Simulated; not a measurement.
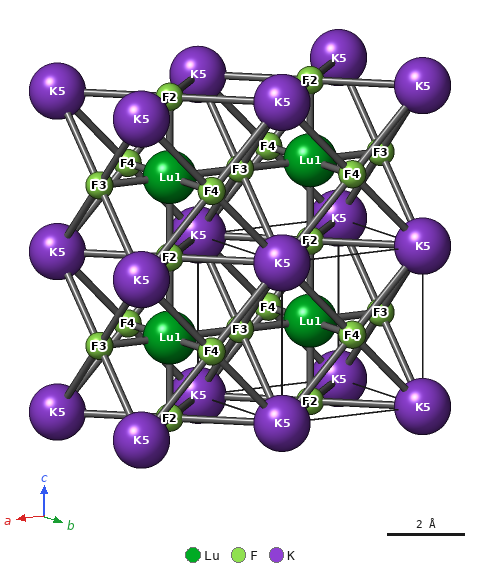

Solid KLuF3 (a generated structure, set up in Pm-3m), before the relaxation. Style: ball-and-stick. Shown: the cell of the calculation, repeated 2 × 1 × 2 with one cell outlined, from a free direction.

The start is a swapped structure.

Computed with an electronic-structure code, DFT, PAW plane waves, PBE.

Input
```yaml
crystal:
  lattice:
    - [4.280162, 0.0, 0.0]
    - [0.0, 4.280162, 0.0]
    - [0.0, 0.0, 4.280162]
  atoms:
    - { symbol: Lu, position: [0.5, 0.5, 0.5] }
    - { symbol: F, position: [0.5, 0.5, 0.0] }
    - { symbol: F, position: [0.0, 0.5, 0.5] }
    - { symbol: F, position: [0.5, 0.0, 0.5] }
    - { symbol: K, position: [0.0, 0.0, 0.0] }
  symmetry: { tolerance: 0.0003 }
kpoints:
  mp_grid: { grid: [8, 8, 8], shift: [0, 0, 0] }
magnetization:
  spin_polarized: false
scf:
  occupations: { method: gaussian, width: 0.253 }
  lower_state_search: "off"
hamiltonian:
  pseudopotentials: { kind: paw }
  xc: pbe
basis:
  ecutwfc: 420
  fft_grid_basis: typed
relax:
  max_steps: 60
  cell: { p_target: 20.0 }
output:
  forces: true
  stress: true
  eigenvalues: true
  bader: true
  populations: true
  elf: true
  write_potential: true
  volumetric_format: npy
  dos:
    e_range: [-12, 8]
    de: 0.05
    projected: { site_lists: { F: [F], K: [K], Lu: [Lu] } }
checkpoint:
  read: saved_state
```

Run as
```bash
dft run input.yaml --threads 2 --pin off --max-ram 3584MiB --backend cpu --events-out ev --progress --plain --runs-dir out
```

> What does the optimiser find from here?

The atoms keep their places relative to the cell (all moves are under 0.005 Å). Cell: a = b = c 4.280 → 4.212 Å (−1.6 %). Volume −4.7 %. Near-neighbour distances that change, for instance: F2–K5 3.027 → 2.979 Å, Lu1–F2 2.140 → 2.106 Å. The space group stays Pm-3m (No. 221). After 4 accepted moves (6 points after the start) the energy has risen by 0.389 eV per cell of the calculation. With the target pressure of 20 GPa, the enthalpy E + pV changes by −69.6 meV per cell of the calculation. All forces vanish by symmetry, so only the cell relaxes. Pressure: 14.16 GPa at the start and 19.99 GPa at the end. At 2 points the geometry stayed and the basis and grid were re-selected for the new cell (energy shift of 8.1 meV per cell of the calculation at most each time).

Step by step:

```csv
step,"E − E(0), meV/atom","pressure, GPa","volume, Å³/atom",note
0,0.00,14.16,15.682,
1,108.73,22.64,14.698,
2,70.84,19.87,14.991,
3,72.56,20.00,14.977,
4,74.19,19.74,14.977,"same geometry, new basis"
5,77.67,20.00,14.948,
6,77.77,19.99,14.948,"same geometry, new basis"
```

Final geometry:

```
Lu F K
1.0
     4.21228    0.00000    0.00000
     0.00000    4.21228    0.00000
     0.00000    0.00000    4.21228
Lu F K
1 3 1
Cartesian
  2.1061 2.1061 2.1061
  2.1061 2.1061 0.0000
  0.0000 2.1061 2.1061
  2.1061 0.0000 2.1061
  0.0000 0.0000 0.0000
```

After the run, drawn alike:

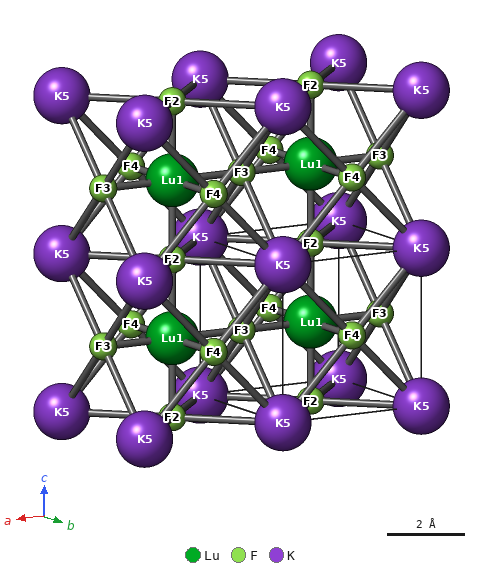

Limits of the set-up: an odd number of electrons was run without spin polarisation, which fails if the electron would localise.

The run behind this (5 atoms in its input) needed 34 s (wall time) on 2 threads of Intel Xeon 6975P-C (Granite Rapids), with a peak memory of 0.48 GiB. The host was shared with other jobs. The program was a development build.
